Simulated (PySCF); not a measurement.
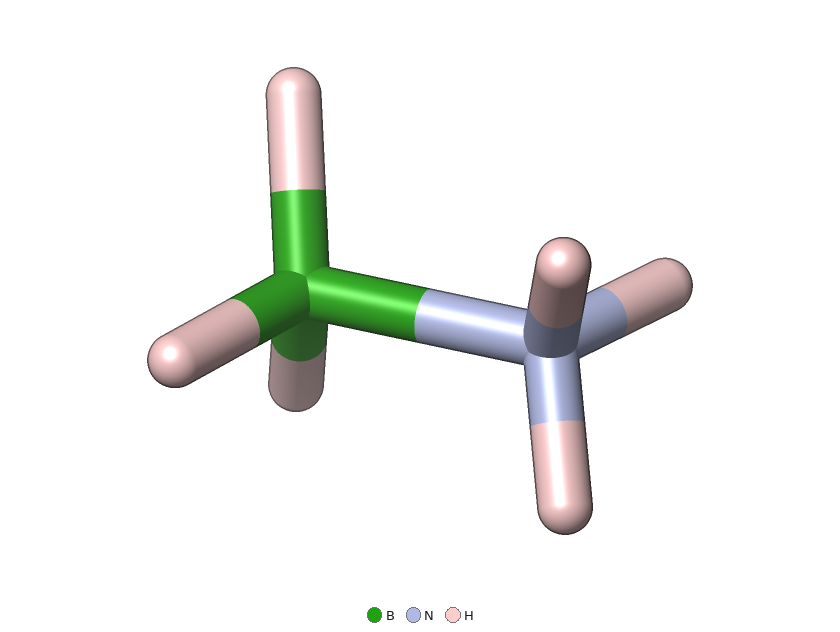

The geometry was computed by an optimisation with GFN2-xTB. No frequency run is at hand to confirm it as a minimum. Properties computed with ωB97X-D/def2-SVPD, gas phase (PySCF 2.14.0). Excitations: vertical, linear response.

Estimate the LUMO energy (Kohn–Sham orbital).

1.48 eV.

Give the lowest vertical singlet excitation at this level.

7.00 eV.

What is the mean static polarisability?

31.1 bohr³.

What is the HOMO energy (Kohn–Sham orbital)?

−9.78 eV.

The geometry is semi-empirical. Around B such bond lengths and angles can be off by a tenth of an ångström or more and by several degrees, and values that hang on the shape move with them.

Time and hardware: the TDDFT wB97X-D/def2-SVPD run behind this (8 atoms in its input) took 3.5 s of wall time on one thread (processor not recorded).
